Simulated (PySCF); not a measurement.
**Geometry relaxation of BNH6 (charge +1) (part 1 of 2)**

System: BNH6, charge +1, multiplicity 2.
Method: B3LYP/6-31G*, UKS (PySCF 2.14.0).

The atoms were displaced at random from an optimised geometry. The geometry is that of the parent species in another charge or spin state. Figures and captions count atoms from 1; the log counts them from 0 in places.

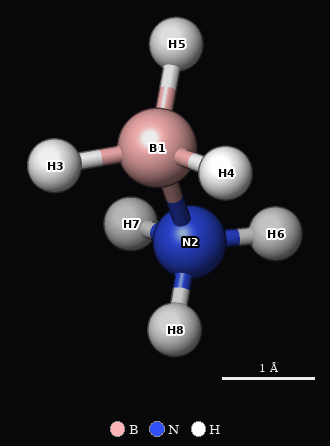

*The structure as given in the input (ball-and-stick view, seen at an oblique angle; atoms are numbered from 1 in the order of the input).*

Bond lengths as drawn: B–H 1.17 to 1.23 Å, B–N 1.64 Å and H–N 0.98 to 1.02 Å.

The input (run.py)
```python
import numpy
from pyscf import gto, dft, symm
from pyscf.hessian import thermo
from pyscf.geomopt.geometric_solver import kernel as optimise

mol = gto.M(
    atom='geometry.xyz',
    max_memory=1860,
    charge=1,
    verbose=3,
    basis='6-31g*',
    spin=1,
)

mf = dft.UKS(mol, xc='b3lyp')
mf.conv_tol = 1e-10
mf.grids.level = 4
mf = mf.newton()
converged, mol_eq = optimise(mf, maxsteps=80)
print('converged:', converged)
print(mol_eq.tostring())

mf.reset(mol_eq)
mol = mol_eq
mf.kernel()
e_final = mf.e_tot
print('E = %.10f Eh' % e_final)
hess = mf.Hessian().kernel()
modes = thermo.harmonic_analysis(mol, hess)
print('frequencies (1/cm)', numpy.round(modes['freq_wavenumber'], 1))
symm.geom.TOLERANCE = 1e-3  # for the symmetry number
th = thermo.thermo(mf, modes['freq_au'], 298.15, 101325)
thermo.dump_thermo(mol, th)
```

File geometry.xyz
```
8

B     -0.189478     0.241349    -0.770360
N      0.207003    -0.250638     0.740140
H     -0.101345    -0.700055    -1.452648
H     -1.311917     0.655498    -0.711047
H      0.612535     1.126276    -1.050020
H      0.145784     0.484605     1.385712
H      1.142730    -0.633767     0.704912
H     -0.425383    -0.994648     1.023888
```

Machine: 1 thread of Arm Neoverse V1, 24 GiB of memory available, shared host.

Run as:
```bash
OMP_NUM_THREADS=1 python run.py
```

The program's output
```
#|     Arguments passed to driver run_optimizer():      |#
customengine              <pyscf.geomopt.geometric_solver.PySCFEngine object>
maxiter                   80
----------------------------------------------------------
Custom engine selected.
Bonds will be generated from interatomic distances less than 1.20 times sum of covalent radii
24 internal coordinates being used (instead of 24 Cartesians)
Internal coordinate system (atoms numbered from 1):
Distance 1-2
Distance 1-3
Distance 1-4
Distance 1-5
Distance 2-6
Distance 2-7
Distance 2-8
Angle 2-1-3
Angle 2-1-4
Angle 2-1-5
Angle 3-1-4
Angle 3-1-5
Angle 4-1-5
Angle 1-2-6
Angle 1-2-7
Angle 1-2-8
Angle 6-2-7
Angle 6-2-8
Angle 7-2-8
Dihedral 3-1-2-6
Dihedral 3-1-2-7
Dihedral 3-1-2-8
Dihedral 4-1-2-6
Dihedral 4-1-2-7
Dihedral 4-1-2-8
Dihedral 5-1-2-6
Dihedral 5-1-2-7
Dihedral 5-1-2-8
Translation-X 1-8
Translation-Y 1-8
Translation-Z 1-8
Rotation-A 1-8
Rotation-B 1-8
Rotation-C 1-8
<class 'geometric.internal.Distance'> : 7
<class 'geometric.internal.Angle'> : 12
<class 'geometric.internal.Dihedral'> : 9
<class 'geometric.internal.TranslationX'> : 1
<class 'geometric.internal.TranslationY'> : 1
<class 'geometric.internal.TranslationZ'> : 1
<class 'geometric.internal.RotationA'> : 1
<class 'geometric.internal.RotationB'> : 1
<class 'geometric.internal.RotationC'> : 1
> ===== Optimization Info: ====
> Job type: Energy minimization
> Maximum number of optimization cycles: 80
> Initial / maximum trust radius (Angstrom): 0.100 / 0.300
> Convergence Criteria:
> Will converge when all 5 criteria are reached:
>  |Delta-E| < 1.00e-06
>  RMS-Grad  < 3.00e-04
>  Max-Grad  < 4.50e-04
>  RMS-Disp  < 1.20e-03
>  Max-Disp  < 1.80e-03
> === End Optimization Info ===

Geometry optimization cycle 1
Cartesian coordinates (Angstrom)
 Atom        New coordinates             dX        dY        dZ
   B  -0.189478   0.241349  -0.770360    0.000000 -0.000000  0.000000
   N   0.207003  -0.250638   0.740140    0.000000  0.000000 -0.000000
   H  -0.101345  -0.700055  -1.452648    0.000000  0.000000  0.000000
   H  -1.311917   0.655498  -0.711047    0.000000  0.000000  0.000000
   H   0.612535   1.126276  -1.050020    0.000000 -0.000000  0.000000
   H   0.145784   0.484605   1.385712    0.000000  0.000000  0.000000
   H   1.142730  -0.633767   0.704912    0.000000  0.000000  0.000000
   H  -0.425383  -0.994648   1.023888    0.000000  0.000000  0.000000

WARN: Mole.unit (angstrom) is changed to Bohr

WARN: HOMO -0.365642202045801 >= LUMO -0.365642202045803

converged SCF energy = -82.8291309172778  <S^2> = 0.75574179  2S+1 = 2.0057336
--------------- SecondOrderUKS_Scanner gradients ---------------
         x                y                z
0 B    -0.0501573911     0.0716869172    -0.0312152472
1 N     0.0133467400     0.0093809603     0.0507300405
2 H     0.0098840581     0.0108535270     0.0082022421
3 H     0.0276576359    -0.0391918918     0.0122230574
4 H     0.0122255490    -0.0388296699     0.0028034784
5 H    -0.0027409343    -0.0284946093    -0.0319652068
6 H    -0.0132393126     0.0057744560    -0.0061027034
7 H     0.0030233802     0.0088193122    -0.0046764740
----------------------------------------------
cycle 1: E = -82.8291309173  dE = -82.8291  norm(grad) = 0.134398
Step    0 : Gradient = 4.752e-02/9.289e-02 (rms/max) Energy = -82.8291309173
Hessian Eigenvalues: 2.30000e-02 5.00000e-02 5.00000e-02 ... 4.48451e-01 4.56828e-01 5.13162e-01

Geometry optimization cycle 2
Cartesian coordinates (Angstrom)
 Atom        New coordinates             dX        dY        dZ
   B  -0.157311   0.177045  -0.753725    0.032167 -0.064304  0.016635
   N   0.220810  -0.273960   0.750759    0.013807 -0.023322  0.010619
   H  -0.133261  -0.762179  -1.485367   -0.031916 -0.062124 -0.032719
   H  -1.286138   0.776282  -0.836933    0.025779  0.120784 -0.125886
   H   0.495192   1.225841  -1.067742   -0.117343  0.099565 -0.017722
   H   0.176235   0.484625   1.437035    0.030451  0.000020  0.051323
   H   1.169457  -0.670250   0.766145    0.026727 -0.036483  0.061233
   H  -0.405032  -1.028701   1.060473    0.020351 -0.034053  0.036585
converged SCF energy = -82.8588417174677  <S^2> = 0.75439195  2S+1 = 2.0043871
--------------- SecondOrderUKS_Scanner gradients ---------------
         x                y                z
0 B    -0.0231366079     0.0316456656    -0.0122567232
1 N     0.0054760250    -0.0053679064     0.0162421526
2 H     0.0054111372    -0.0003947214    -0.0018385631
3 H    -0.0049011733    -0.0168074289     0.0065235837
4 H     0.0195900444    -0.0089292499    -0.0035719153
5 H    -0.0012547397    -0.0002580223    -0.0027243285
6 H    -0.0011924635    -0.0002049060    -0.0013298868
7 H     0.0000077684     0.0003149201    -0.0010443998
----------------------------------------------
cycle 2: E = -82.8588417175  dE = -0.0297108  norm(grad) = 0.053677
Step    1 : Displace = 9.975e-02/1.764e-01 (rms/max) Trust = 1.000e-01 (=) Grad = 1.898e-02/4.107e-02 (rms/max) E (change) = -82.8588417175 (-2.971e-02) Quality = 1.417
Hessian Eigenvalues: 2.29997e-02 4.04012e-02 5.00000e-02 ... 4.49288e-01 4.59034e-01 5.45159e-01

Geometry optimization cycle 3
Cartesian coordinates (Angstrom)
 Atom        New coordinates             dX        dY        dZ
   B  -0.112396   0.102838  -0.723593    0.044915 -0.074207  0.030132
   N   0.232222  -0.290844   0.740590    0.011412 -0.016884 -0.010169
   H  -0.169234  -0.821957  -1.473877   -0.035973 -0.059778  0.011490
   H  -1.126018   0.910066  -0.963778    0.160120  0.133784 -0.126845
   H   0.261398   1.282750  -1.020923   -0.233795  0.056909  0.046819
   H   0.198566   0.476862   1.440175    0.022331 -0.007763  0.003140
   H   1.186174  -0.687765   0.796698    0.016718 -0.017515  0.030553
   H  -0.390751  -1.042979   1.075384    0.014281 -0.014278  0.014911
converged SCF energy = -82.8722726340579  <S^2> = 0.75248804  2S+1 = 2.0024865
--------------- SecondOrderUKS_Scanner gradients ---------------
         x                y                z
0 B     0.0056328677    -0.0005474745     0.0110524821
1 N    -0.0018907735    -0.0055867585    -0.0124801899
2 H    -0.0018471871    -0.0047449676    -0.0015525909
3 H    -0.0093385932     0.0023812128    -0.0049118753
4 H     0.0043643216     0.0054620390    -0.0009528591
5 H     0.0008612524     0.0060563440     0.0061658279
6 H     0.0027622464    -0.0011869936     0.0019447270
7 H    -0.0005444040    -0.0018351126     0.0007361588
----------------------------------------------
cycle 3: E = -82.8722726341  dE = -0.0134309  norm(grad) = 0.0251461
Step    2 : Displace = 1.306e-01/2.449e-01 (rms/max) Trust = 1.414e-01 (+) Grad = 8.890e-03/1.380e-02 (rms/max) E (change) = -82.8722726341 (-1.343e-02) Quality = 1.081
Hessian Eigenvalues: 2.29998e-02 3.47665e-02 5.00000e-02 ... 4.49349e-01 4.59439e-01 5.50654e-01

Geometry optimization cycle 4
Cartesian coordinates (Angstrom)
 Atom        New coordinates             dX        dY        dZ
   B  -0.104812   0.088809  -0.730618    0.007584 -0.014029 -0.007025
   N   0.230341  -0.291128   0.743954   -0.001881 -0.000285  0.003365
   H  -0.162053  -0.814159  -1.495227    0.007181  0.007798 -0.021350
   H  -1.086183   0.920676  -0.939496    0.039836  0.010610  0.024282
   H   0.224840   1.270088  -1.022859   -0.036558 -0.012662 -0.001937
   H   0.188650   0.478713   1.432128   -0.009916  0.001851 -0.008047
   H   1.183009  -0.684565   0.801641   -0.003165  0.003200  0.004944
   H  -0.393807  -1.039303   1.081010   -0.003056  0.003676  0.005626
converged SCF energy = -82.873473197939  <S^2> = 0.75217651  2S+1 = 2.0021753
--------------- SecondOrderUKS_Scanner gradients ---------------
         x                y                z
0 B     0.0070403018    -0.0002365557     0.0054320686
1 N    -0.0011727001    -0.0031234271    -0.0059363295
2 H    -0.0026035620    -0.0018311489    -0.0005746782
3 H    -0.0061788835     0.0016304945    -0.0039865763
4 H     0.0013225029     0.0019066189     0.0003166053
5 H     0.0004724999     0.0028981070     0.0034953108
6 H     0.0012544164    -0.0004515492     0.0007251630
7 H    -0.0001352072    -0.0007936785     0.0005302010
----------------------------------------------
cycle 4: E = -82.8734731979  dE = -0.00120056  norm(grad) = 0.014908
Step    3 : Displace = 2.473e-02/4.781e-02 (rms/max) Trust = 2.000e-01 (+) Grad = 5.271e-03/8.895e-03 (rms/max) E (change) = -82.8734731979 (-1.201e-03) Quality = 1.564
Hessian Eigenvalues: 2.29987e-02 2.63387e-02 5.00000e-02 ... 4.49206e-01 4.58591e-01 5.24285e-01

Geometry optimization cycle 5
Cartesian coordinates (Angstrom)
 Atom        New coordinates             dX        dY        dZ
   B  -0.101111   0.068564  -0.741662    0.003701 -0.020246 -0.011044
   N   0.224082  -0.291493   0.744616   -0.006259 -0.000364  0.000661
   H  -0.135999  -0.804515  -1.528542    0.026054  0.009644 -0.033315
   H  -1.027998   0.933532  -0.871550    0.058185  0.012857  0.067946
   H   0.181856   1.250248  -1.035071   -0.042984 -0.019841 -0.012212
   H   0.167459   0.486140   1.409243   -0.021191  0.007427 -0.022886
   H   1.175148  -0.679489   0.809555   -0.007862  0.005076  0.007914
   H  -0.403320  -1.033584   1.083567   -0.009513  0.005719  0.002557
converged SCF energy = -82.8743196000306  <S^2> = 0.75181175  2S+1 = 2.0018109
--------------- SecondOrderUKS_Scanner gradients ---------------
         x                y                z
0 B     0.0056174606     0.0024267728    -0.0023299141
1 N    -0.0009670145     0.0012522306     0.0031585538
2 H    -0.0025678601     0.0011657842     0.0008742480
3 H     0.0001184535    -0.0012546846    -0.0007383016
4 H    -0.0018215261    -0.0026816197     0.0015683624
5 H     0.0000009573    -0.0016864800    -0.0014477970
6 H    -0.0006745104     0.0004045406    -0.0009300175
7 H     0.0002932604     0.0003730853    -0.0001535682
----------------------------------------------
cycle 5: E = -82.8743196  dE = -0.000846402  norm(grad) = 0.00926528
Step    4 : Displace = 4.203e-02/9.082e-02 (rms/max) Trust = 2.828e-01 (+) Grad = 3.276e-03/6.548e-03 (rms/max) E (change) = -82.8743196000 (-8.464e-04) Quality = 1.048
Hessian Eigenvalues: 2.29879e-02 2.63207e-02 5.00000e-02 ... 4.49447e-01 4.60063e-01 5.44732e-01

Geometry optimization cycle 6
Cartesian coordinates (Angstrom)
 Atom        New coordinates             dX        dY        dZ
   B  -0.107981   0.067114  -0.742329   -0.006869 -0.001449 -0.000667
   N   0.222970  -0.292328   0.743672   -0.001112 -0.000835 -0.000944
   H  -0.125199  -0.805285  -1.531957    0.010799 -0.000770 -0.003415
   H  -1.028844   0.936989  -0.859961   -0.000845  0.003457  0.011590
   H   0.184181   1.250113  -1.041807    0.002325 -0.000135 -0.006736
   H   0.165801   0.486983   1.406984   -0.001658  0.000843 -0.002259
   H   1.174015  -0.680528   0.811233   -0.001132 -0.001040  0.001678
   H  -0.404758  -1.033602   1.084164   -0.001438 -0.000018  0.000597
converged SCF energy = -82.8744884466569  <S^2> = 0.7517919  2S+1 = 2.0017911
--------------- SecondOrderUKS_Scanner gradients ---------------
         x                y                z
0 B     0.0041835691     0.0022420339    -0.0021708319
1 N    -0.0008163434     0.0009179426     0.0027842381
2 H    -0.0020873425     0.0006325405     0.0005381730
3 H     0.0002161511    -0.0012910596    -0.0003047581
4 H    -0.0012814849    -0.0017880242     0.0011922171
5 H     0.0000217625    -0.0013317222    -0.0013086056
6 H    -0.0004985516     0.0002968024    -0.0005408478
7 H     0.0002615956     0.0003211376    -0.0001879254
----------------------------------------------
cycle 6: E = -82.8744884467  dE = -0.000168847  norm(grad) = 0.0073443
Step    5 : Displace = 6.971e-03/1.258e-02 (rms/max) Trust = 3.000e-01 (+) Grad = 2.597e-03/5.219e-03 (rms/max) E (change) = -82.8744884467 (-1.688e-04) Quality = 1.737
Hessian Eigenvalues: 1.63483e-02 2.30555e-02 3.06229e-02 ... 4.48759e-01 4.57692e-01 5.14471e-01

Geometry optimization cycle 7
Cartesian coordinates (Angstrom)
 Atom        New coordinates             dX        dY        dZ
   B  -0.132349   0.061343  -0.740705   -0.024369 -0.005772  0.001624
   N   0.218881  -0.294637   0.740615   -0.004089 -0.002309 -0.003057
   H  -0.088388  -0.806854  -1.536280    0.036811 -0.001570 -0.004323
   H  -1.030198   0.953296  -0.835518   -0.001354  0.016307  0.024443
   H   0.186478   1.246787  -1.060701    0.002297 -0.003325 -0.018894
   H   0.163038   0.487743   1.404549   -0.002763  0.000759 -0.002435
   H   1.170590  -0.683242   0.809099   -0.003425 -0.002714 -0.002134
   H  -0.407626  -1.034786   1.088291   -0.002868 -0.001184  0.004128
converged SCF energy = -82.8747446547077  <S^2> = 0.75175908  2S+1 = 2.0017583
--------------- SecondOrderUKS_Scanner gradients ---------------
         x                y                z
0 B     0.0003088697    -0.0000274076    -0.0008087607
1 N    -0.0000238935    -0.0002202877    -0.0002984108
2 H    -0.0002432906    -0.0004213734     0.0002141152
3 H     0.0000942082    -0.0000423386     0.0003787495
4 H    -0.0001615185     0.0004759490     0.0002683693
5 H    -0.0000130699     0.0002897244    -0.0000343193
6 H     0.0001234668    -0.0000549296     0.0004104863
7 H    -0.0000847900     0.0000005184    -0.0001283012
----------------------------------------------
cycle 7: E = -82.8747446547  dE = -0.000256208  norm(grad) = 0.00139479
Step    6 : Displace = 2.028e-02/3.306e-02 (rms/max) Trust = 3.000e-01 (=) Grad = 4.931e-04/8.662e-04 (rms/max) E (change) = -82.8747446547 (-2.562e-04) Quality = 1.065
Hessian Eigenvalues: 1.52843e-02 2.30431e-02 2.91541e-02 ... 4.48786e-01 4.58290e-01 5.16995e-01
```

Run time: the PySCF run behind this (8 atoms in its input) took 3.2 min of wall time on one thread of Arm Neoverse V1. The machine was shared, so the time is rough.
